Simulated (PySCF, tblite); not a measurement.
# C₄H₂N₂: Lewis adducts, NMR shifts, part 2 of 4

tblite 0.8.0 and PySCF 2.14.0. Atoms count from 0. Earlier steps stand in the parts before.

## 9. Optimising the geometry at PBE0-D3(BJ)/ma-def2-SVP

This step treats C₄H₃N₂−, `CC(=C=[N-])C#N`.

What the job is given:

```
{"job": {"xc": "PBE0", "basis": "ma-def2-SVP", "d3": "d3bj", "grid": 1, "kind": "geom"}, "charge": -1, "multiplicity": 1}
C     -0.137194    -1.094642     0.651048
C      0.025460     0.243465    -0.034016
C      1.276219     0.773894    -0.200313
N      2.353975     1.197601    -0.343590
C     -1.081958     0.938710    -0.438427
N     -2.040964     1.504586    -0.787433
H      0.726913    -1.734830     0.452242
H     -1.034206    -1.603856     0.287969
H     -0.231923    -0.998505     1.743505
```

Log:

```text
step   0  E = -263.25287901  max force = 0.023178
step   1  E = -263.25506334  max force = 0.001829
step   2  E = -263.25507865  max force = 0.000220
step   3  E = -263.25507982  max force = 0.000164
optimisation converged
```

Run time: 15 s. Hardware: 1 thread of Arm Neoverse V1, shared host.

Relaxation path:

```csv
step,energy from step 0 (eV),largest force component (eV/Å)
0,0.0000,1.1919
1,-0.0594,0.0941
2,-0.0599,0.0113
3,-0.0599,0.0084
```

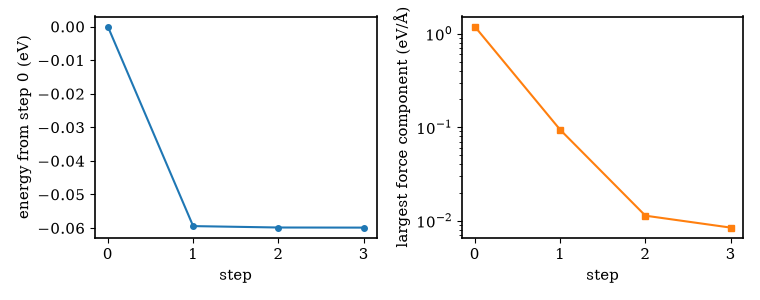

Energy and force, step by step.

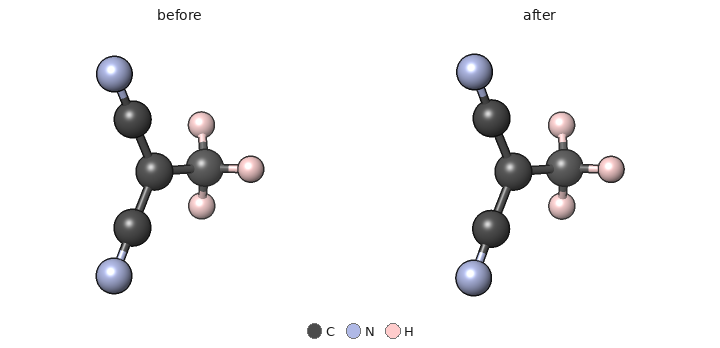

Before and after, at one scale.

Close pairs (by a distance rule), those that changed most:

```csv
bond,before (Å),after (Å),change (Å)
C1–C4,1.369,1.397,+0.029
C1–C2,1.369,1.397,+0.028
C2–N3,1.167,1.177,+0.010
C4–N5,1.167,1.177,+0.010
C0–H8,1.101,1.110,+0.009
C0–H6,1.094,1.103,+0.009
C0–H7,1.094,1.103,+0.009
C0–C1,1.512,1.511,-0.001
```

The next job starts from the end point, and lists it.

```csv
at the end point,value
point group (found at 0.08 Å tolerance),Cs
"rotational constants (GHz, main isotopes)","5.957, 2.786, 1.922"
```

## 10. Harmonic vibrations (C4H3N2−): PBE0-D3(BJ)/ma-def2-SVP

What the job is given:

```
{"job": {"xc": "PBE0", "basis": "ma-def2-SVP", "d3": "d3bj", "grid": 2, "kind": "hessian"}, "charge": -1, "multiplicity": 1}
C     -0.136611    -1.087851     0.656800
C      0.029309     0.237875    -0.049147
C      1.305835     0.782844    -0.209306
N      2.402325     1.193493    -0.326669
C     -1.099524     0.953554    -0.456231
N     -2.080768     1.512306    -0.787518
H      0.725653    -1.747178     0.461648
H     -1.036367    -1.613612     0.296277
H     -0.233458    -1.001232     1.759246
```

Log:

```text
coarse grid: 8328 points
cycle   1  E = -263.1434896015  dE =  6.274e-01  |g| = 5.383e-01  |ddm| = 4.467e+00
cycle   2  E = -262.9355752555  dE =  2.079e-01  |g| = 1.126e+00  |ddm| = 3.202e+00
cycle   3  E = -263.2127368051  dE = -2.772e-01  |g| = 1.821e-01  |ddm| = 1.613e+00
cycle   4  E = -263.2216129986  dE = -8.876e-03  |g| = 3.646e-02  |ddm| = 4.640e-01
cycle   5  E = -263.2218915129  dE = -2.785e-04  |g| = 1.453e-02  |ddm| = 1.492e-01
cycle   6  E = -263.2219466793  dE = -5.517e-05  |g| = 9.619e-04  |ddm| = 4.214e-02
cycle   7  E = -263.2219469219  dE = -2.426e-07  |g| = 1.928e-04  |ddm| = 4.818e-03
final grid: 82936 points
cycle   8  E = -263.2550834778  dE = -1.223e-05  |g| = 4.732e-03  |ddm| = 7.305e-02
cycle   9  E = -263.2550832619  dE =  2.158e-07  |g| = 4.949e-03  |ddm| = 2.613e-02
cycle  10  E = -263.2550896918  dE = -6.430e-06  |g| = 5.474e-04  |ddm| = 1.215e-02
cycle  11  E = -263.2550897702  dE = -7.843e-08  |g| = 9.149e-05  |ddm| = 1.935e-03
cycle  12  E = -263.2550897698  dE =  4.154e-10  |g| = 1.030e-04  |ddm| = 2.976e-04
cycle  13  E = -263.2550897722  dE = -2.388e-09  |g| = 9.543e-06  |ddm| = 1.467e-04
cycle  14  E = -263.2550897722  dE = -1.728e-11  |g| = 5.829e-06  |ddm| = 3.631e-05
converged SCF energy = -263.2550897722

mode    cm-1
  1      34.9
  2     154.0
  3     174.0
  4     236.7
  5     528.3
  6     547.8
  7     593.7
  8     641.5
  9     729.3
 10     989.9
 11    1035.0
 12    1267.4
 13    1354.9
 14    1375.9
 15    1446.2
 16    1474.7
 17    2225.7
 18    2283.3
 19    2969.3
 20    3062.7
 21    3118.6
ZPE 156.972  H(298)-E 176.135  G(298)-E 77.552 kJ/mol  S 330.65 J/(mol K)
```

Wall time 2.6 min (1 thread of Arm Neoverse V1, shared host); peak memory 1.7 GiB.

Zero-point energy 156.97 kJ/mol (xTB gave 153.53).

## 11. Single point (C₄H₃N₂−): wB97X-D3(BJ)/ma-def2-TZVP

Geometry: PBE0-D3(BJ)/ma-def2-SVP.

Settings changed since step 10:

```diff
@@ -1,2 +1,2 @@
-{"job": {"xc": "PBE0", "basis": "ma-def2-SVP", "d3": "d3bj", "grid": 2, "kind": "hessian"}, "charge": -1, "multiplicity": 1}
+{"job": {"kind": "sp", "xc": "wB97X", "basis": "ma-def2-TZVP", "d3": "d3bj", "grid": 2}, "charge": -1, "multiplicity": 1}
 C     -0.136611    -1.087851     0.656800
```

Log:

```text
coarse grid: 8328 points
cycle   1  E = -263.8463653172  dE =  7.811e-01  |g| = 6.640e-01  |ddm| = 2.604e+00
cycle   2  E = -263.7383480438  dE =  1.080e-01  |g| = 1.050e+00  |ddm| = 2.188e+00
cycle   3  E = -263.9602757152  dE = -2.219e-01  |g| = 6.621e-02  |ddm| = 7.032e-01
cycle   4  E = -263.9613952247  dE = -1.120e-03  |g| = 3.475e-02  |ddm| = 2.895e-01
cycle   5  E = -263.9617245490  dE = -3.293e-04  |g| = 6.895e-03  |ddm| = 2.381e-01
cycle   6  E = -263.9617421116  dE = -1.756e-05  |g| = 2.734e-03  |ddm| = 6.522e-02
cycle   7  E = -263.9617453211  dE = -3.209e-06  |g| = 7.146e-04  |ddm| = 3.386e-02
final grid: 82936 points
cycle   8  E = -263.9436144721  dE = -3.246e-05  |g| = 1.859e-03  |ddm| = 1.154e-01
cycle   9  E = -263.9436150286  dE = -5.566e-07  |g| = 1.421e-03  |ddm| = 8.912e-03
cycle  10  E = -263.9436154005  dE = -3.719e-07  |g| = 6.772e-04  |ddm| = 2.198e-03
cycle  11  E = -263.9436155015  dE = -1.010e-07  |g| = 2.285e-04  |ddm| = 1.132e-03
cycle  12  E = -263.9436155157  dE = -1.422e-08  |g| = 4.281e-05  |ddm| = 5.253e-04
cycle  13  E = -263.9436155172  dE = -1.466e-09  |g| = 2.004e-05  |ddm| = 2.419e-04
converged SCF energy = -263.9436155172
```

Run time: 9.1 s. Hardware: 1 thread of Arm Neoverse V1, shared host; peak memory 0.96 GiB.

## 12. Single point (C4H3N2−): wB97X-D3(BJ)/ma-def2-TZVP in dichloromethane

Geometry: PBE0-D3(BJ)/ma-def2-SVP.

Settings changed since step 11:

```diff
@@ -1,2 +1,2 @@
-{"job": {"kind": "sp", "xc": "wB97X", "basis": "ma-def2-TZVP", "d3": "d3bj", "grid": 2}, "charge": -1, "multiplicity": 1}
+{"job": {"kind": "sp", "xc": "wB97X", "basis": "ma-def2-TZVP", "d3": "d3bj", "grid": 2, "solvent": "dichloromethane"}, "charge": -1, "multiplicity": 1}
 C     -0.136611    -1.087851     0.656800
```

Log:

```text
final grid: 82936 points
cycle   1  E = -264.0221246061  dE = -1.556e-03  |g| = 3.770e-02  |ddm| = 9.334e-01
cycle   2  E = -264.0220642368  dE =  6.037e-05  |g| = 4.688e-02  |ddm| = 2.686e-01
cycle   3  E = -264.0225150015  dE = -4.508e-04  |g| = 6.112e-03  |ddm| = 5.272e-02
cycle   4  E = -264.0225329837  dE = -1.798e-05  |g| = 1.470e-03  |ddm| = 8.896e-02
cycle   5  E = -264.0225342399  dE = -1.256e-06  |g| = 3.662e-04  |ddm| = 2.453e-02
cycle   6  E = -264.0225343039  dE = -6.401e-08  |g| = 1.173e-04  |ddm| = 7.044e-03
cycle   7  E = -264.0225343116  dE = -7.732e-09  |g| = 3.377e-05  |ddm| = 3.010e-03
converged SCF energy = -264.0225343116
```

It took 7.9 s on 1 thread of Arm Neoverse V1, shared host; peak memory 1.1 GiB.

## 13. Single point (C4H2N2): wB97X-D3(BJ)/ma-def2-TZVP in dichloromethane

Geometry: PBE0-D3(BJ)/ma-def2-SVP.

What the job is given:

```
{"job": {"kind": "sp", "xc": "wB97X", "basis": "ma-def2-TZVP", "d3": "d3bj", "grid": 2, "solvent": "dichloromethane"}, "charge": 0, "multiplicity": 1}
C     -0.122822    -1.159406     0.381492
C      0.014631     0.111402    -0.041868
C      1.305142     0.733794    -0.151592
N      2.347583     1.230451    -0.237959
C     -1.121839     0.912064    -0.405402
N     -2.040854     1.553358    -0.696921
H      0.752734    -1.750981     0.653767
H     -1.111652    -1.614431     0.457851
```

Log:

```text
final grid: 77560 points
cycle   1  E = -263.2619999327  dE = -1.452e-03  |g| = 6.610e-02  |ddm| = 2.387e-01
cycle   2  E = -263.2613946598  dE =  6.053e-04  |g| = 8.881e-02  |ddm| = 1.396e-01
cycle   3  E = -263.2629970199  dE = -1.602e-03  |g| = 8.011e-03  |ddm| = 4.667e-02
cycle   4  E = -263.2630289484  dE = -3.193e-05  |g| = 5.098e-03  |ddm| = 2.727e-02
cycle   5  E = -263.2630395217  dE = -1.057e-05  |g| = 7.130e-04  |ddm| = 1.718e-02
cycle   6  E = -263.2630400803  dE = -5.586e-07  |g| = 2.665e-04  |ddm| = 3.362e-03
cycle   7  E = -263.2630401418  dE = -6.148e-08  |g| = 6.406e-05  |ddm| = 1.294e-03
cycle   8  E = -263.2630401454  dE = -3.641e-09  |g| = 2.380e-05  |ddm| = 3.459e-04
converged SCF energy = -263.2630401454
```

It took 7.3 s on 1 thread of Arm Neoverse V1, shared host; peak memory 1 GiB.

## 14. Relaxing the molecule with GFN2-xTB

This step treats C₅H₅N₂−, `CCC(=C=[N-])C#N`.

What the job is given:

```
{"job": {"kind": "relax", "xc": "GFN2-xTB", "basis": "xTB"}, "charge": -1, "multiplicity": 1}
C     -0.106600    -1.165500     0.376200
C      0.003900     0.120100    -0.064900
C      1.322600     0.726200    -0.148400
N      2.345100     1.245100    -0.258600
C     -1.125100     0.908200    -0.394100
N     -2.051900     1.551600    -0.705700
H      0.753200    -1.745200     0.642800
H     -1.100200    -1.605400     0.462900
C     -0.113100    -1.814300    -1.009000
H      0.911400    -2.002100    -1.339100
H     -0.677200    -2.779000    -0.989300
H     -0.624400    -1.144100    -1.745600
```

Log:

```text
step      E/eV     max force
  0    -520.98884    9.385
  1    -521.76705    8.875
  2    -522.24535    6.222
  3    -522.74149    1.649
  4    -522.87871    3.728
  5    -523.05357    2.080
  6    -523.16650    1.261
  7    -523.23914    0.572
  8    -523.25982    0.370
  9    -523.27686    0.283
 10    -523.28230    0.159
 11    -523.28587    0.155
 12    -523.28841    0.176
 13    -523.29192    0.175
 14    -523.29641    0.272
 15    -523.30295    0.335
 16    -523.31136    0.287
 17    -523.32120    0.345
 18    -523.33069    0.328
 19    -523.33830    0.239
 20    -523.34469    0.218
 21    -523.35029    0.230
 22    -523.35415    0.178
 23    -523.35623    0.105
 24    -523.35731    0.089
 25    -523.35807    0.074
 26    -523.35892    0.081
 27    -523.35988    0.102
 28    -523.36074    0.082
 29    -523.36141    0.070
 30    -523.36201    0.071
 31    -523.36267    0.064
 32    -523.36344    0.076
 33    -523.36413    0.083
 34    -523.36474    0.103
 35    -523.36530    0.108
 36    -523.36604    0.100
 37    -523.36706    0.107
 38    -523.36811    0.090
 39    -523.36896    0.068
 40    -523.36974    0.072
 41    -523.37037    0.057
 42    -523.37072    0.041
 43    -523.37089    0.024
 44    -523.37099    0.030
 45    -523.37107    0.024
 46    -523.37118    0.025
 47    -523.37135    0.035
 48    -523.37159    0.040
 49    -523.37183    0.044
 50    -523.37204    0.042
 51    -523.37222    0.028
 52    -523.37235    0.027
 53    -523.37244    0.019
 54    -523.37250    0.015
 55    -523.37253    0.013
 56    -523.37255    0.014
 57    -523.37257    0.011
 58    -523.37259    0.006
```

Relaxation path: (not every step is listed)

```csv
step,energy from step 0 (eV),largest force (eV/Å)
0,0.0000,9.3852
1,-0.7782,8.8746
2,-1.2565,6.2225
3,-1.7527,1.6492
4,-1.8899,3.7283
5,-2.0647,2.0800
6,-2.1777,1.2606
7,-2.2503,0.5718
8,-2.2710,0.3704
12,-2.2996,0.1763
16,-2.3225,0.2869
20,-2.3559,0.2179
24,-2.3685,0.0890
28,-2.3719,0.0815
32,-2.3746,0.0762
36,-2.3772,0.0999
40,-2.3809,0.0721
44,-2.3822,0.0301
48,-2.3827,0.0400
52,-2.3835,0.0273
53,-2.3836,0.0189
54,-2.3837,0.0150
55,-2.3837,0.0127
56,-2.3837,0.0139
57,-2.3837,0.0108
58,-2.3837,0.0064
```

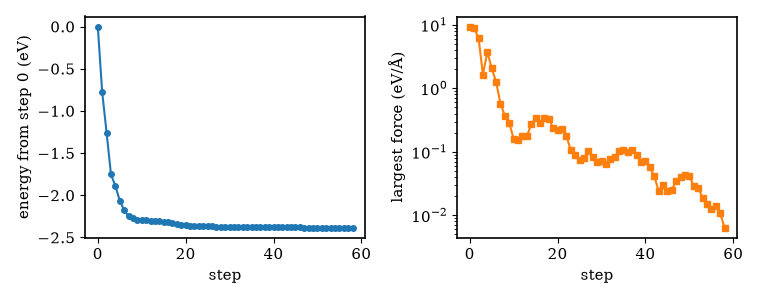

Energy and force, step by step.

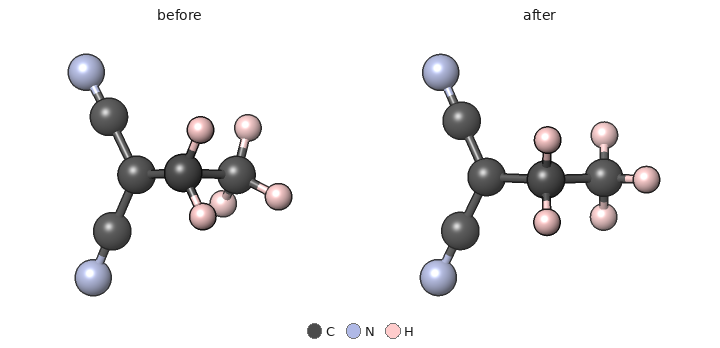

The geometry before (left) and after (right).

Distances of close pairs at the start and the end, largest changes first:

```csv
bond,before (Å),after (Å),change (Å)
C0–C1,1.364,1.510,+0.146
C1–C2,1.454,1.369,-0.084
C1–C4,1.416,1.369,-0.046
C8–H11,1.119,1.089,-0.030
C0–H6,1.071,1.098,+0.027
C8–H10,1.118,1.093,-0.025
C2–N3,1.152,1.166,+0.014
C0–H7,1.090,1.098,+0.008
```

The final coordinates are the input of the step that follows.

## 15. Harmonic vibrations with GFN2-xTB

What the job is given:

```
{"job": {"kind": "ir", "xc": "GFN2-xTB", "basis": "xTB"}, "charge": -1, "multiplicity": 1}
C     -0.174765    -1.210609     0.145635
C      0.031553     0.269745    -0.069450
C      1.299715     0.786373    -0.084584
N      2.387612     1.206814    -0.072586
C     -1.044405     1.073731    -0.336321
N     -1.979241     1.740561    -0.540779
H      0.597510    -1.596629     0.823822
H     -1.151500    -1.381732     0.616654
C     -0.118204    -2.004915    -1.167176
H      0.850871    -1.865058    -1.645237
H     -0.271304    -3.073340    -0.993916
H     -0.890120    -1.649358    -1.848884
```

Log:

```text
mode    cm-1     km/mol
  1      31.3      0.20
  2     121.0     13.35
  3     145.1      7.55
  4     177.9      0.02
  5     254.9      0.02
  6     360.4     17.84
  7     444.5      0.31
  8     471.6     41.36
  9     486.3      6.49
 10     589.4      8.45
 11     726.6      1.16
 12     806.3      5.56
 13     992.4      9.25
 14    1054.7      2.27
 15    1061.1      5.24
 16    1239.6      6.42
 17    1254.6     10.22
 18    1320.8     35.76
 19    1383.5     30.71
 20    1397.7      0.59
 21    1485.4      3.60
 22    1507.7      0.04
 23    1514.4      0.65
 24    2272.2   1314.79
 25    2318.6    239.82
 26    2888.8     89.93
 27    2904.4     89.68
 28    2950.6    152.12
 29    3007.4     63.87
 30    3014.0     39.60
ZPE 228.385  H(298)-E 251.183  G(298)-E 144.187 kJ/mol  S 358.87 J/(mol K)
```

The strongest bands and the atoms that carry them (share of the mass-weighted mode):

```csv
cm⁻¹,km/mol,atoms
472,41.4,"C1 48 %, C2 17 %, C4 16 %"
2272,1314.8,"C2 31 %, C4 31 %, N3 17 %, N5 17 %"
2319,239.8,"C4 32 %, C2 32 %, N5 17 %, N3 17 %"
2889,89.9,"H6 51 %, H7 40 %"
2904,89.7,"H7 53 %, H6 42 %"
2951,152.1,H10 92 %
3007,63.9,"H9 51 %, H11 40 %"
3014,39.6,"H11 53 %, H9 42 %"
```

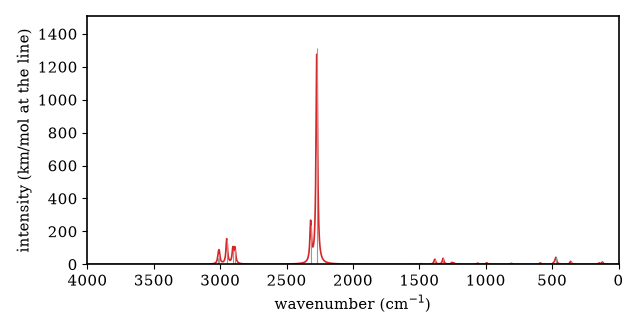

The infrared spectrum from these modes, unscaled. Lines are broadened to a width of 14 cm⁻¹ (Lorentzian).

## 16. Relaxing the molecule at PBE0-D3(BJ)/ma-def2-SVP

This step treats C₅H₅N₂−, `CCC(=C=[N-])C#N`.

Settings changed since step 15:

```diff
@@ -1,2 +1,2 @@
-{"job": {"kind": "ir", "xc": "GFN2-xTB", "basis": "xTB"}, "charge": -1, "multiplicity": 1}
+{"job": {"xc": "PBE0", "basis": "ma-def2-SVP", "d3": "d3bj", "grid": 1, "kind": "geom"}, "charge": -1, "multiplicity": 1}
 C     -0.174765    -1.210609     0.145635
```

Log:

```text
step   0  E = -302.49493140  max force = 0.023294
step   1  E = -302.49756852  max force = 0.002460
step   2  E = -302.49758907  max force = 0.000320
step   3  E = -302.49758885  max force = 0.000085
optimisation converged
```

It took 29 s on 1 thread of Arm Neoverse V1, shared host; peak memory 0.58 GiB.

Step by step:

```csv
step,energy from step 0 (eV),largest force component (eV/Å)
0,0.0000,1.1978
1,-0.0718,0.1265
2,-0.0723,0.0165
3,-0.0723,0.0044
```

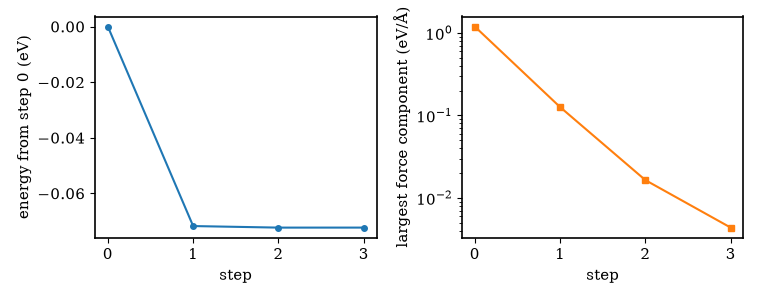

Energy and force, step by step.

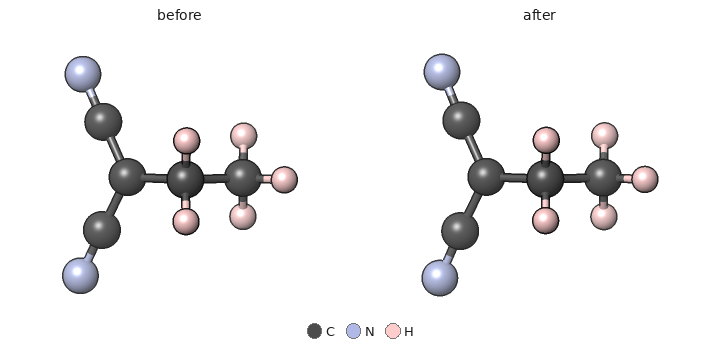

Before and after, at one scale.

Close pairs (by a distance rule), those that changed most:

```csv
bond,before (Å),after (Å),change (Å)
C1–C4,1.369,1.398,+0.028
C1–C2,1.369,1.398,+0.028
C8–H10,1.093,1.106,+0.013
C8–H11,1.089,1.102,+0.012
C8–H9,1.090,1.102,+0.012
C4–N5,1.166,1.176,+0.010
C2–N3,1.166,1.176,+0.010
C0–H7,1.098,1.105,+0.007
```

The next job starts from the end point, and lists it.

```csv
at the end point,value
point group (found at 0.08 Å tolerance),Cs
"rotational constants (GHz, main isotopes)","2.691, 2.556, 1.429"
```

(Continued in part 3 of 4.)
